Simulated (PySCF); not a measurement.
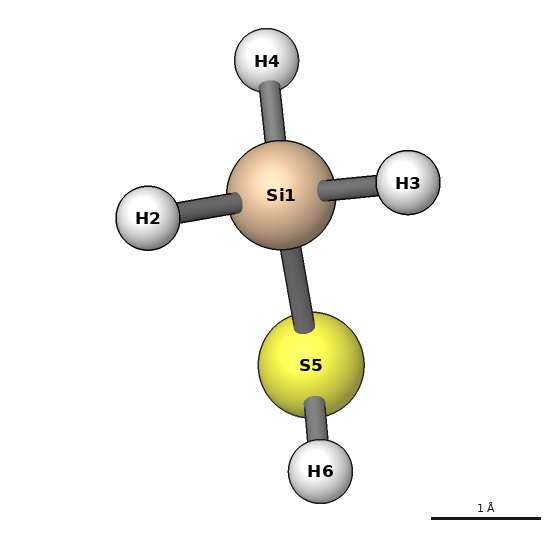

The computed structure is the end point of a PBE0-D4/def2-TZVP optimisation. No frequency run is at hand to confirm it as a minimum.

Describe the coordination of atom 1.

Answer. Si1 has 4 neighbours (H2 at 1.48, H3 at 1.49, H4 at 1.48, S5 at 2.14 Å); the arrangement is tetrahedral.

Describe the coordination of atom 5.

Answer. S5 has 2 neighbours (Si1 at 2.14, H6 at 1.34 Å); the arrangement is bent.

Time and hardware: the PBE0-D4/def2-TZVP relaxation behind this (6 atoms in its input) took 5.8 s of wall time on 4 threads of Arm Neoverse V2. The host was shared, so the time is rough.
